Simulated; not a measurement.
**Frequency calculation, with input and output: PH2 (charge −1)**

- system: PH2 (phosphanide), charge −1, SMILES [PH2-]
- method: BCCD(T)/DZP (Dunning-Hay), RHF, sfX2C

The geometry was optimised with BCCD(T)/DZP (Dunning-Hay). Figures and captions count atoms from 1; the log counts them from 0 in places.

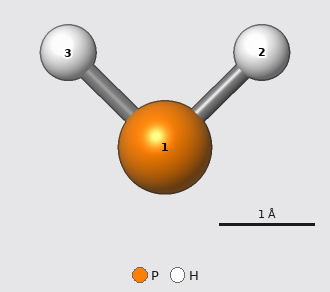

The structure (ball-and-stick view, seen on its broad side; atoms are numbered from 1 in the order of the input). Bond lengths as drawn: H–P 1.43 Å.

## Input
```yaml
crystal:
  periodic: [false, false, false]
  atoms:
    - {symbol: P, position_ang: [0.528313, -0.310889, 0.259485]}
    - {symbol: H, position_ang: [0.113675, 1.053008, 0.176371]}
    - {symbol: H, position_ang: [-0.641978, -0.742129, -0.435857]}
basis:
  gaussian:
    orbitals: DZPDunning-Hay.json
total_charge: -1
hamiltonian:
  pseudopotentials: {relativity: scalar}
correlation:
  method: bccd_t
accuracy: low
phonons:
  amplitude: 0.02
  temperatures: {t_min: 100, t_max: 600, t_step: 100}
```

Command:
```bash
dft run molecule.yaml --threads 1 --pin off --max-ram 2610MiB --events-out events.jsonl --progress --plain --runs-dir runs
```

## Output
```
Functional definition: HF
  name "HF"
  exchange = exact_x
  correlation = 0
324 factors; integrals over basis functions are off by at most 1.2e-4 eV
mean field evaluation 1: about -9321.8194 eV, gradient 1.1e1 eV
mean field evaluation 2: about -9321.8200 eV, gradient 1.1e1 eV
mean field evaluation 4: about -9322.3450 eV, gradient 7.7e-1 eV
mean field evaluation 8: about -9322.3488 eV, gradient 1.0e-4 eV
mean field evaluation 16: about -9322.3488 eV, gradient 1.3e-6 eV
mean field -9322.34880488 eV, -342.5899996644 hartree, gradient 1.3e-6 eV, S^2 0.000000; 0 other end points of the search recorded, 0 dependent functions left out
5 core orbitals not correlated: weight in the atoms' cores, before any rotation towards them, 1.000 or more for the frozen orbitals, at most 0.000 for the correlated occupied ones
reference -9322.34880488 eV, -342.5899996644 hartree; 4, 4 occupied and 24, 24 virtual orbitals, 324 factors
second order -3.21401725 eV of doubles, -0.00000000 eV of singles
cycle   1  -3.66086803 eV  change   -4.5e-1 eV  update   5.0e-2
cycle   2  -3.80492448 eV  change   -1.4e-1 eV  update   1.6e-2
cycle   3  -3.81908417 eV  change   -1.4e-2 eV  update   4.1e-3
cycle   4  -3.81826016 eV  change    8.2e-4 eV  update   1.1e-3
cycle   5  -3.81808188 eV  change    1.8e-4 eV  update   3.1e-4
cycle   6  -3.81803965 eV  change    4.2e-5 eV  update   8.1e-5
cycle   7  -3.81805216 eV  change   -1.3e-5 eV  update   2.3e-5
cycle   8  -3.81805240 eV  change   -2.4e-7 eV  update   5.7e-6
cycle   9  -3.81805126 eV  change    1.1e-6 eV  update   1.1e-6
perturbative correction -0.08820764 eV, -0.0032415709 hartree
the calculation of the forces begins
these checks for a lower state are left out or cut short: starts, cluster_reference, orbital_swaps, neighbouring_geometries, increment
324 factors; integrals over basis functions are off by at most 1.2e-4 eV
mean field -9322.34448171 eV, -342.5898407907 hartree, gradient 2.2e-6 eV, S^2 0.000000; 0 other end points of the search recorded, 0 dependent functions left out
5 core orbitals not correlated: weight in the atoms' cores, before any rotation towards them, 1.000 or more for the frozen orbitals, at most 0.000 for the correlated occupied ones
reference -9322.34448171 eV, -342.5898407907 hartree; 4, 4 occupied and 24, 24 virtual orbitals, 324 factors
second order -3.21313295 eV of doubles, -0.00000000 eV of singles
cycle   1  -3.66045810 eV  change   -4.5e-1 eV  update   5.0e-2
cycle   2  -3.80563454 eV  change   -1.5e-1 eV  update   1.6e-2
cycle   3  -3.82007798 eV  change   -1.4e-2 eV  update   4.1e-3
cycle   4  -3.81925232 eV  change    8.3e-4 eV  update   1.2e-3
cycle   5  -3.81906817 eV  change    1.8e-4 eV  update   3.3e-4
cycle   6  -3.81902348 eV  change    4.5e-5 eV  update   8.5e-5
cycle   7  -3.81903630 eV  change   -1.3e-5 eV  update   2.4e-5
cycle   8  -3.81903686 eV  change   -5.6e-7 eV  update   5.9e-6
cycle   9  -3.81903535 eV  change    1.5e-6 eV  update   1.1e-6
perturbative correction -0.08876554 eV, -0.0032620733 hartree
the calculation of the forces begins
these checks for a lower state are left out or cut short: starts, cluster_reference, orbital_swaps, neighbouring_geometries, increment
324 factors; integrals over basis functions are off by at most 1.3e-4 eV
mean field evaluation 32: about -9322.3472 eV, gradient 1.9e-6 eV
mean field -9322.34715564 eV, -342.5899390559 hartree, gradient 2.0e-6 eV, S^2 0.000000; 0 other end points of the search recorded, 0 dependent functions left out
5 core orbitals not correlated: weight in the atoms' cores, before any rotation towards them, 1.000 or more for the frozen orbitals, at most 0.000 for the correlated occupied ones
reference -9322.34715564 eV, -342.5899390559 hartree; 4, 4 occupied and 24, 24 virtual orbitals, 324 factors
second order -3.21500568 eV of doubles, -0.00000000 eV of singles
cycle   1  -3.66143499 eV  change   -4.5e-1 eV  update   5.0e-2
cycle   2  -3.80445072 eV  change   -1.4e-1 eV  update   1.6e-2
cycle   3  -3.81834581 eV  change   -1.4e-2 eV  update   4.0e-3
cycle   4  -3.81752103 eV  change    8.2e-4 eV  update   1.1e-3
cycle   5  -3.81734803 eV  change    1.7e-4 eV  update   3.0e-4
cycle   6  -3.81730819 eV  change    4.0e-5 eV  update   7.8e-5
cycle   7  -3.81732014 eV  change   -1.2e-5 eV  update   2.3e-5
cycle   8  -3.81732084 eV  change   -7.0e-7 eV  update   5.5e-6
cycle   9  -3.81731955 eV  change    1.3e-6 eV  update   1.0e-6
perturbative correction -0.08769380 eV, -0.0032226876 hartree
the calculation of the forces begins
these checks for a lower state are left out or cut short: starts, cluster_reference, orbital_swaps, neighbouring_geometries, increment
324 factors; integrals over basis functions are off by at most 1.2e-4 eV
mean field -9322.34998218 eV, -342.5900429295 hartree, gradient 2.1e-6 eV, S^2 0.000000; 0 other end points of the search recorded, 0 dependent functions left out
5 core orbitals not correlated: weight in the atoms' cores, before any rotation towards them, 1.000 or more for the frozen orbitals, at most 0.000 for the correlated occupied ones
reference -9322.34998218 eV, -342.5900429295 hartree; 4, 4 occupied and 24, 24 virtual orbitals, 324 factors
second order -3.21302568 eV of doubles, -0.00000000 eV of singles
cycle   1  -3.65972026 eV  change   -4.5e-1 eV  update   5.0e-2
cycle   2  -3.80339605 eV  change   -1.4e-1 eV  update   1.6e-2
cycle   3  -3.81745527 eV  change   -1.4e-2 eV  update   4.0e-3
cycle   4  -3.81663368 eV  change    8.2e-4 eV  update   1.1e-3
cycle   5  -3.81646027 eV  change    1.7e-4 eV  update   3.1e-4
cycle   6  -3.81641861 eV  change    4.2e-5 eV  update   8.0e-5
cycle   7  -3.81643099 eV  change   -1.2e-5 eV  update   2.3e-5
cycle   8  -3.81643160 eV  change   -6.1e-7 eV  update   5.7e-6
cycle   9  -3.81643005 eV  change    1.6e-6 eV  update   1.1e-6
perturbative correction -0.08795810 eV, -0.0032324004 hartree
the calculation of the forces begins
these checks for a lower state are left out or cut short: starts, cluster_reference, orbital_swaps, neighbouring_geometries, increment
324 factors; integrals over basis functions are off by at most 1.2e-4 eV
mean field -9322.34608483 eV, -342.5898997044 hartree, gradient 2.1e-6 eV, S^2 0.000000; 0 other end points of the search recorded, 0 dependent functions left out
5 core orbitals not correlated: weight in the atoms' cores, before any rotation towards them, 1.000 or more for the frozen orbitals, at most 0.000 for the correlated occupied ones
reference -9322.34608483 eV, -342.5898997044 hartree; 4, 4 occupied and 24, 24 virtual orbitals, 324 factors
second order -3.21504908 eV of doubles, -0.00000000 eV of singles
cycle   1  -3.66206425 eV  change   -4.5e-1 eV  update   5.0e-2
cycle   2  -3.80652744 eV  change   -1.4e-1 eV  update   1.6e-2
cycle   3  -3.82079582 eV  change   -1.4e-2 eV  update   4.1e-3
cycle   4  -3.81996768 eV  change    8.3e-4 eV  update   1.1e-3
cycle   5  -3.81978504 eV  change    1.8e-4 eV  update   3.2e-4
cycle   6  -3.81974208 eV  change    4.3e-5 eV  update   8.3e-5
cycle   7  -3.81975422 eV  change   -1.2e-5 eV  update   2.4e-5
cycle   8  -3.81975461 eV  change   -3.9e-7 eV  update   5.7e-6
cycle   9  -3.81975341 eV  change    1.2e-6 eV  update   1.0e-6
perturbative correction -0.08847912 eV, -0.0032515477 hartree
the calculation of the forces begins
these checks for a lower state are left out or cut short: starts, cluster_reference, orbital_swaps, neighbouring_geometries, increment
324 factors; integrals over basis functions are off by at most 1.3e-4 eV
mean field evaluation 64: about -9322.3461 eV, gradient 2.0e-6 eV
mean field -9322.34610517 eV, -342.5899004517 hartree, gradient 2.1e-6 eV, S^2 0.000000; 0 other end points of the search recorded, 0 dependent functions left out
5 core orbitals not correlated: weight in the atoms' cores, before any rotation towards them, 1.000 or more for the frozen orbitals, at most 0.000 for the correlated occupied ones
reference -9322.34610517 eV, -342.5899004517 hartree; 4, 4 occupied and 24, 24 virtual orbitals, 324 factors
second order -3.21662139 eV of doubles, -0.00000000 eV of singles
cycle   1  -3.66311910 eV  change   -4.5e-1 eV  update   5.0e-2
cycle   2  -3.80631218 eV  change   -1.4e-1 eV  update   1.6e-2
cycle   3  -3.82025867 eV  change   -1.4e-2 eV  update   4.0e-3
cycle   4  -3.81942964 eV  change    8.3e-4 eV  update   1.1e-3
cycle   5  -3.81925351 eV  change    1.8e-4 eV  update   3.1e-4
cycle   6  -3.81921292 eV  change    4.1e-5 eV  update   7.9e-5
cycle   7  -3.81922441 eV  change   -1.1e-5 eV  update   2.3e-5
cycle   8  -3.81922523 eV  change   -8.1e-7 eV  update   5.5e-6
perturbative correction -0.08786556 eV, -0.0032289998 hartree
the calculation of the forces begins
these checks for a lower state are left out or cut short: starts, cluster_reference, orbital_swaps, neighbouring_geometries, increment
324 factors; integrals over basis functions are off by at most 1.2e-4 eV
mean field -9322.34768296 eV, -342.5899584344 hartree, gradient 2.2e-6 eV, S^2 0.000000; 0 other end points of the search recorded, 0 dependent functions left out
5 core orbitals not correlated: weight in the atoms' cores, before any rotation towards them, 1.000 or more for the frozen orbitals, at most 0.000 for the correlated occupied ones
reference -9322.34768296 eV, -342.5899584344 hartree; 4, 4 occupied and 24, 24 virtual orbitals, 324 factors
second order -3.21148165 eV of doubles, -0.00000000 eV of singles
cycle   1  -3.65872246 eV  change   -4.5e-1 eV  update   5.0e-2
cycle   2  -3.80368903 eV  change   -1.4e-1 eV  update   1.6e-2
cycle   3  -3.81807214 eV  change   -1.4e-2 eV  update   4.1e-3
cycle   4  -3.81725124 eV  change    8.2e-4 eV  update   1.1e-3
cycle   5  -3.81707069 eV  change    1.8e-4 eV  update   3.2e-4
cycle   6  -3.81702703 eV  change    4.4e-5 eV  update   8.4e-5
cycle   7  -3.81703999 eV  change   -1.3e-5 eV  update   2.4e-5
cycle   8  -3.81704016 eV  change   -1.7e-7 eV  update   5.9e-6
perturbative correction -0.08857076 eV, -0.0032549153 hartree
the calculation of the forces begins
Total energy: -9326.25506378 eV, -342.7335520312 hartree
Relativity: scalar
Atom 0 at     0.528313    -0.310889     0.259485 Å, force     0.000004    -0.000003     0.000002 eV/Å
Atom 1 at     0.113675     1.053008     0.176371 Å, force     0.000783     0.001866     0.000635 eV/Å
Atom 2 at    -0.641978    -0.742129    -0.435857 Å, force    -0.000787    -0.001864    -0.000637 eV/Å
Dipole moment:    -0.092509     0.054437    -0.045437 e Å
Vibrations: 1155.10 2321.88 2326.53 cm⁻¹, zero-point energy 0.359771 eV
```

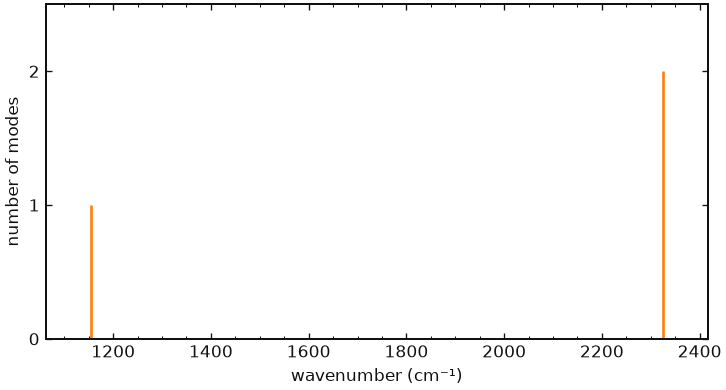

Harmonic vibrational wavenumbers from the force constants; neighbouring modes closer than 5 cm⁻¹ are counted in one stick. 3 modes from 1155 to 2327 cm⁻¹, none imaginary.

## Key numbers

| quantity | value |
| --- | --- |
| outcome | converged |
| total energy | −342.733552 hartree |
| SCF energy | −342.590000 hartree |
| MP2 energy | −342.708113 hartree |
| correlation energy | −0.143552 hartree |
| (T) correction | −0.003242 hartree |
| basis functions | 33 |
| largest force | 0.002 eV/Å |
| T1 diagnostic | 0.008 |
| SCF solution under orbital rotations | stable |
| zero-point energy | 0.013221 hartree |
| wavenumbers, lowest and highest | 1155 and 2327 cm⁻¹ |
| hardware | 1 thread of Intel Xeon (Granite Rapids), 192 GiB of memory available, shared host |
| wall time | 2.5 s |
| peak memory | 0.17 GiB |

## Remarks

The input asks for low accuracy.
